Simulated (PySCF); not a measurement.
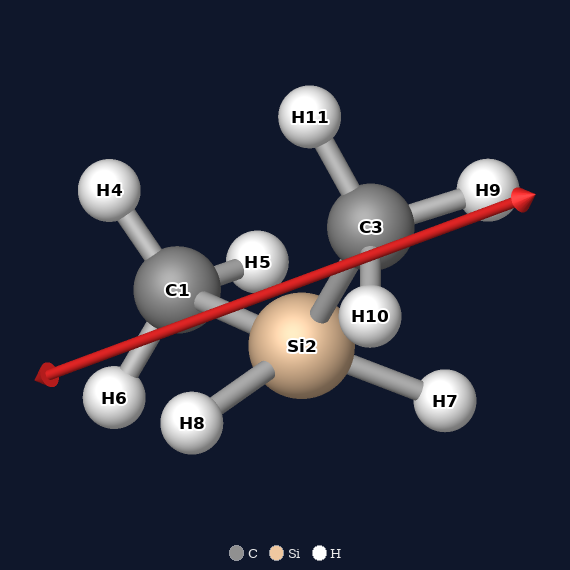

The double arrow shows the direction of the transition dipole to excited singlet state 4 (its length means nothing). Geometry: a distorted geometry made from a computed GFN2-xTB structure, not a minimum. Level of theory: TDDFT PBE0/def2-SVPD, vertical, gas phase, core orbitals frozen in the response (PySCF 2.14.0).

Question: Give its energy, strength and character.

Answer: 7.44 eV (167 nm), oscillator strength 0.074, mainly HOMO → LUMO+1 (weight 0.73); transition dipole 1.62 D.

Run time: the TDDFT PBE0/def2-SVPD run behind this (11 atoms in its input) needed 6.5 s (wall time) on one thread (processor not recorded).
